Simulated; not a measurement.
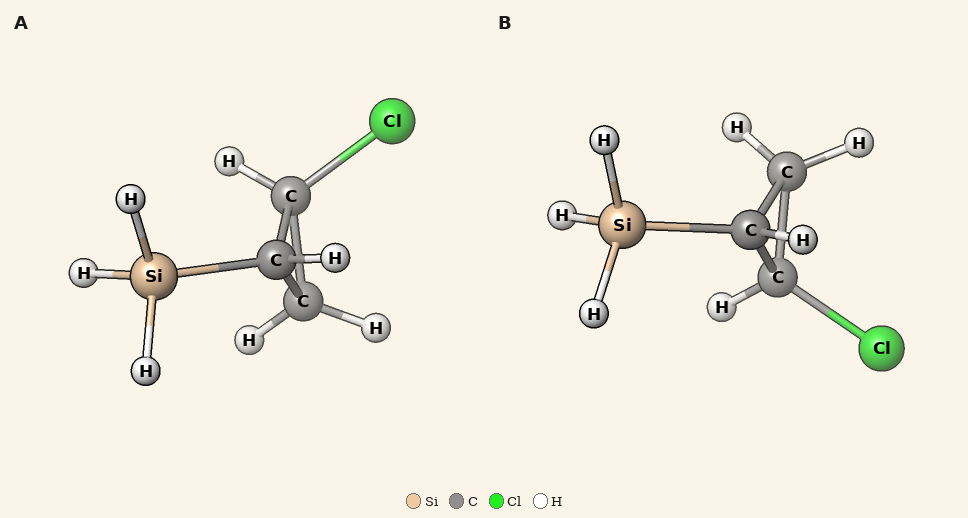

Atoms fade into the background with distance from the viewer. The computed structure is the end point of a PBE0-D4/def2-TZVP optimisation. No frequency run is at hand to confirm it as a minimum.

**Can A be turned into B by a rotation alone?**

No. They are enantiomers, mirror images that no rotation superimposes: A is [SiH3][C@H]1C[C@@H]1Cl (S, S), B is [SiH3][C@@H]1C[C@H]1Cl (R, R). Their energies are equal.

The PBE0-D4/def2-TZVP relaxation behind this (12 atoms in its input) took 16 s of wall time on 4 threads of Intel Xeon Platinum 8488C. The host was shared, and the program was a development build.
